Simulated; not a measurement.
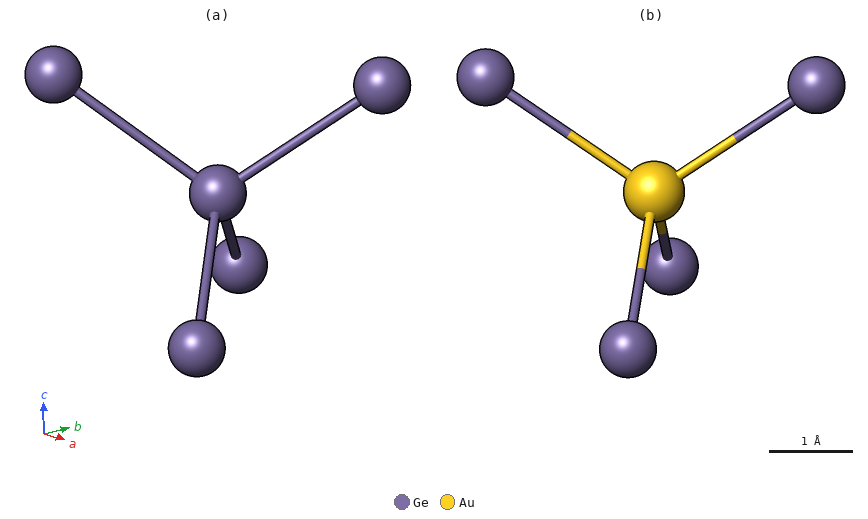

Left: perfect Ge. Right: the same region with one point defect, after relaxing the atoms in a supercell of 64 sites. Style: ball-and-stick. Shown: the atoms within 3.3 Å of one point, from a free direction.

Computed with DFT, HSE06, PAW, plane waves. (plane-wave cutoff 420 eV; k-point mesh 1 × 1 × 1; mesh shifted by (0.25, 0.25, 0.25); collinear spin) Fermi-Dirac smearing of 0.01 eV. A uniform background neutralises the charged cell. The axes drawn are those of the host's conventional cell.

> Which defect is it?

A germanium atom is replaced by gold.

The charge state of the cell is −1.

> How does the lattice respond?

In the host the Ge atom has 4 Ge at 2.46 Å; the Au atom ends with 4 Ge at 2.43 to 2.47 Å. Of the host's atoms, a germanium atom moves furthest from its site, by 0.04 Å.

Limits of the set-up: the cell is charged, on a uniform background, and energies carry no finite-size correction.

The HSE06 relaxation behind this (64 atoms in its input) needed 2 min (wall time) on one NVIDIA GB200 GPU, with 8 threads of Arm Neoverse V2. The machine was shared with other jobs. The program was a development build.
